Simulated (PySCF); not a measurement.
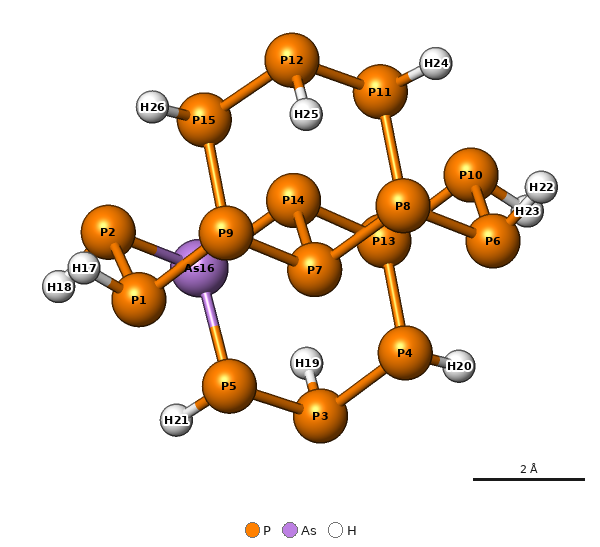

Fig. 1: The structure as given in the input (ball-and-stick view, seen at a tilt; atoms are numbered from 1 in the order of the input). Bond lengths as drawn: As–P 2.33 to 2.34 Å, H–P 1.40 to 1.41 Å and P–P 2.18 to 2.23 Å.

## Excited-state calculation, with input and output: AsP₁₅H₁₀

The run: excited-state calculation of AsP₁₅H₁₀. Method and program: TDDFT CAM-B3LYP/def2-SVP, vertical, gas phase, core orbitals frozen in the response, virtual orbitals cut by energy (PySCF 2.14.0).

The geometry comes from this level: GFN2-xTB.

### Input file
```
{"job": {"kind": "uv", "basis": "def2-SVP", "grid": 1, "kgrid": 0, "vcut": 1.5, "nstates": 6, "ntriplets": 2, "tda": false, "delta": ["ip_vertical"], "pop": true, "xc": "CAM-B3LYP"}, "charge": 0, "multiplicity": 1}
P     -3.255460    -1.027946     0.369744
P     -3.394550     1.057792    -0.277885
P      0.046000    -1.089324    -3.938556
P      1.607755    -1.136593    -2.417066
P     -1.630789    -1.130380    -2.533875
P      3.265621    -1.033716     0.349626
P     -0.010568    -0.989576     0.331543
P      1.625497    -0.996843     1.803626
P     -1.623581    -0.956681     1.822540
P      3.282167     1.036026    -0.367276
P      1.645290     1.106052     2.486433
P      0.017980     1.056638     3.940829
P      1.658484     0.998230    -1.838252
P      0.031772     1.127321    -0.354008
P     -1.587207     1.157144     2.463211
As    -1.715548     1.122880    -1.897462
H     -4.226232    -0.859360     1.366994
H     -4.379276     0.745255    -1.228320
H      0.077286     0.303182    -4.176529
H      2.630836    -0.934964    -3.356862
H     -2.571955    -0.927291    -3.556253
H      4.218363    -0.759258     1.341691
H      4.251963     0.750220    -1.339189
H      2.612448     0.805804     3.456460
H     -0.006049    -0.337858     4.133043
H     -2.583074     0.926515     3.423858
```

The first line tells a small driver script what to run in PySCF; the rest is the geometry in Å.

Launch command:
```bash
OMP_NUM_THREADS=2 python <driver script> task.json out
```

### Log
```
start: PBE on a coarse grid of 120296 points
cycle   1  E = -7357.7566650688  dE =  1.348e+00  |g| = 3.299e-01  |ddm| = 6.299e+00
cycle   2  E = -7357.7590537407  dE = -2.389e-03  |g| = 3.106e-01  |ddm| = 9.907e-01
cycle   3  E = -7357.7695318470  dE = -1.048e-02  |g| = 1.517e-01  |ddm| = 6.111e-01
cycle   4  E = -7357.7758311083  dE = -6.299e-03  |g| = 6.393e-02  |ddm| = 3.493e-01
cycle   5  E = -7357.7770994756  dE = -1.268e-03  |g| = 1.934e-02  |ddm| = 1.325e-01
cycle   6  E = -7357.7772325337  dE = -1.331e-04  |g| = 4.156e-03  |ddm| = 4.081e-02
final grid: 120296 points
cycle   7  E = -7360.5806944499  dE = -2.770e-02  |g| = 5.647e-02  |ddm| = 7.385e-01
cycle   8  E = -7360.5822200429  dE = -1.526e-03  |g| = 4.340e-02  |ddm| = 2.084e-01
cycle   9  E = -7360.5826993611  dE = -4.793e-04  |g| = 1.875e-02  |ddm| = 9.642e-02
cycle  10  E = -7360.5828378904  dE = -1.385e-04  |g| = 6.387e-03  |ddm| = 5.082e-02
cycle  11  E = -7360.5828430002  dE = -5.110e-06  |g| = 9.720e-04  |ddm| = 1.406e-02
cycle  12  E = -7360.5828454984  dE = -2.498e-06  |g| = 4.051e-04  |ddm| = 3.219e-03
cycle  13  E = -7360.5828435467  dE =  1.952e-06  |g| = 1.448e-04  |ddm| = 1.279e-03
cycle  14  E = -7360.5828446636  dE = -1.117e-06  |g| = 4.372e-05  |ddm| = 4.593e-04
converged SCF energy = -7360.5828446636
Vertical ionisation energy (delta-SCF) = 7.5613 eV   <S^2> = 0.765

Static polarisability (au): isotropic 354.433, principal 246.068 405.116 412.114

Singlet excitations
state   eV       nm        f      main configurations
  1   3.8919    318.6   0.13730   H->L 0.87
  2   4.1794    296.7   0.00070   H-1->L 0.75, H-2->L 0.10
  3   4.2606    291.0   0.00935   H-2->L 0.63, H->L+1 0.13
  4   4.2788    289.8   0.00438   H->L+1 0.62, H-2->L 0.11, H->L+2 0.11
  5   4.3364    285.9   0.04328   H-3->L 0.73
  6   4.4398    279.3   0.00009   H->L+2 0.74, H->L+1 0.10

Triplet excitations (Tamm-Dancoff, eV): 3.1681 3.6061
```

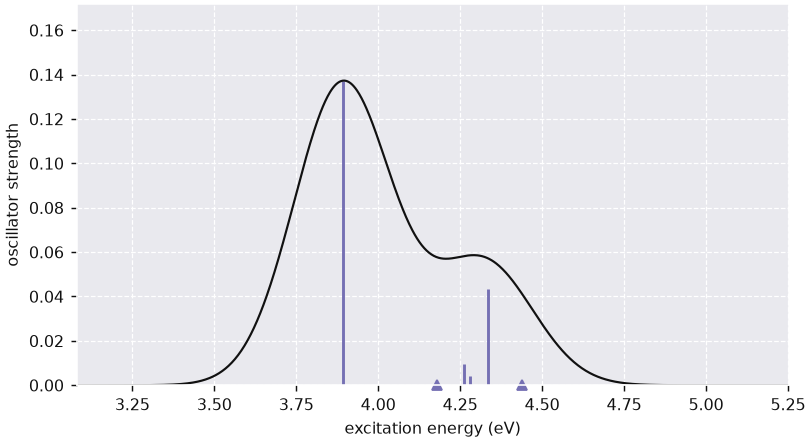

Fig. 2: Computed excitations as sticks (degenerate states added up, dark ones marked on the axis), with a Gaussian envelope of 0.35 eV full width at half maximum, scaled to the tallest. Of the 6 states the lowest lies at 3.89 eV (f = 0.137); the strongest line is at 3.89 eV, or 319 nm (f = 0.137).

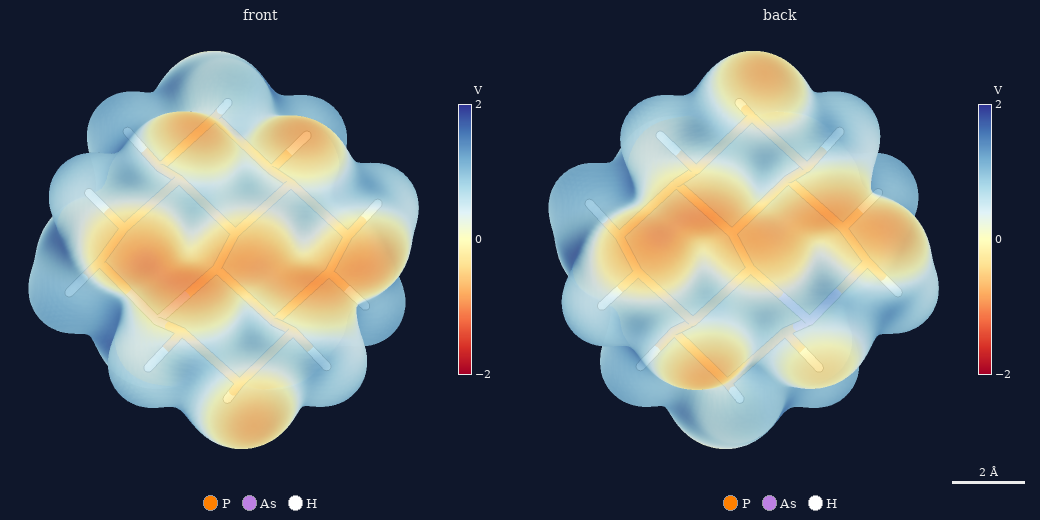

Fig. 3: The molecular electrostatic potential painted on the density surface at 0.004 e/bohr³, seen at a tilt and from behind; red is negative and blue positive. A positive charge is drawn to the negative regions and a negative charge to the positive ones.

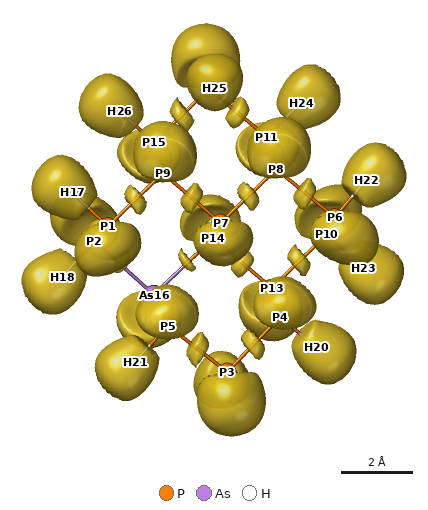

Fig. 4: Isosurface of the ELF at 0.85 (yellow), seen at a tilt. Only the valence region is drawn (cores and ρ < 0.01 e/Å³ removed). Values along some short contacts: P–P (2.18 Å): the ELF peaks at about 0.95 between the atoms (a covalent bond).

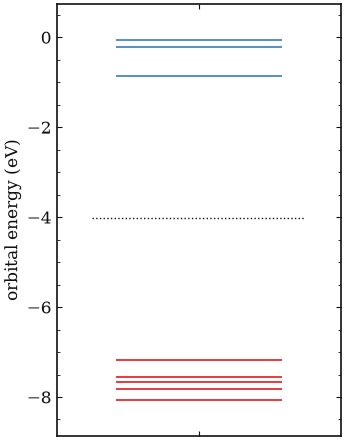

Fig. 5: Orbital energies near the frontier; the dotted line parts filled from empty levels, and levels within 0.02 eV of each other stand side by side. Highest filled −7.17 eV, lowest empty −0.86 eV, 6.31 eV apart.

### Key numbers

- outcome: converged
- total energy: −7360.582845 hartree
- HOMO: −7.17 eV
- LUMO: −0.86 eV
- dipole moment: 0.29 D
- mean polarisability: 354.43 a.u.
- vertical ionisation energy: 7.56 eV
- lowest singlet excitation: 3.89 eV
- hardware: 2 CPU threads, shared host
- wall time: 2.4 min (CPU time 4.6 min)
- peak memory: 1.6 GiB

### Remarks

Spin–orbit coupling is left out, which matters for the heavy atoms.

Hardware: 2 threads of AMD EPYC 7R13. The machine was shared with other jobs.
